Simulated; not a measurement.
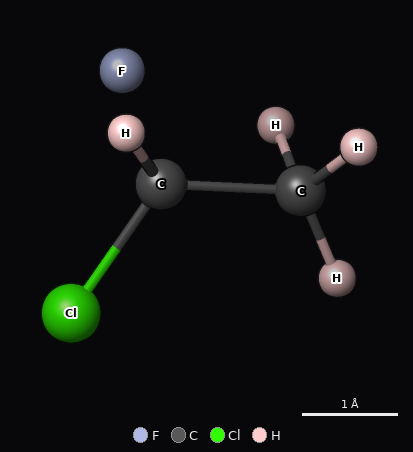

This is the input geometry for a relaxation of C₂H₄ClF (started from a transition state, displaced along its imaginary mode). A ball-and-stick model, seen face on.

These are results of RKS PBE0-D4/def2-TZVP, not measurements.

Input
```yaml
crystal:
  periodic: [false, false, false]
  atoms:
    - {symbol: F, position_ang: [-1.027677, -0.897159, 1.042200]}
    - {symbol: C, position_ang: [0.253161, -0.594720, 0.120959]}
    - {symbol: Cl, position_ang: [0.301759, -1.743366, -1.127594]}
    - {symbol: H, position_ang: [0.976103, -0.821954, 0.935348]}
    - {symbol: C, position_ang: [-0.020886, 0.829382, -0.242732]}
    - {symbol: H, position_ang: [0.582217, 1.550163, 0.313865]}
    - {symbol: H, position_ang: [-0.175079, 1.054955, -1.294840]}
    - {symbol: H, position_ang: [-0.889397, 0.622600, 0.252795]}
basis:
  gaussian: {orbitals: def2-TZVP}
hamiltonian: {xc: pbe0, dispersion: d4}
relax: {f_tol: 0.005, max_steps: 200}
```

Command:
```bash
dft run in.yaml --threads 2 --pin off --events-out ev --progress --plain --max-ram 4352MiB
```

What does the optimiser find from here?

Answer. Over 12 geometry steps the energy falls by 37.0 kcal/mol. The largest force component goes from 3.5 to 0.0016 eV/Å. The atom that moves furthest after the best rigid fit is H8 (0.81 Å). By element the largest moves are H 0.81 Å, F 0.55 Å, Cl 0.45 Å, C 0.15 Å. Among the contacts that change: F1–C2 1.606 → 1.363 Å, C2–Cl3 1.697 → 1.783 Å, C5–H8 1.021 → 1.090 Å, C2–H4 1.112 → 1.091 Å. Among the angles between lasting bonds that change: C2–C5–H8 81.1° → 110.0°, C2–C5–H7 117.3° → 110.2°, Cl3–C2–C5 118.1° → 111.2°.

The structure at the end:

```xyz
8

F    -0.5672   -0.9433    1.3431
C     0.1914   -0.6204    0.2580
Cl   -0.1383   -1.8057   -1.0327
H     1.2386   -0.7604    0.5294
C    -0.1236    0.7736   -0.1943
H     0.0793    1.4690    0.6232
H     0.4947    1.0405   -1.0512
H    -1.1746    0.8466   -0.4754
```

After the run, drawn alike:

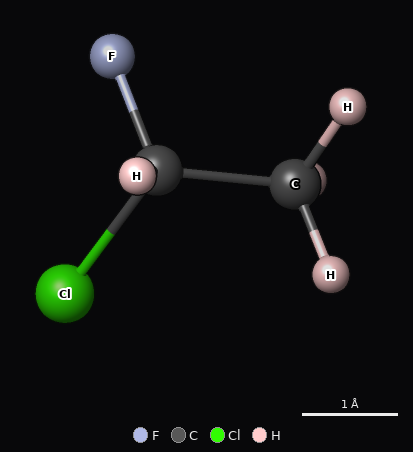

The PBE0-D4/def2-TZVP run behind this (8 atoms in its input) took 36 s of wall time on 2 threads of Arm Neoverse V2. The host was shared, and the program was a development build.
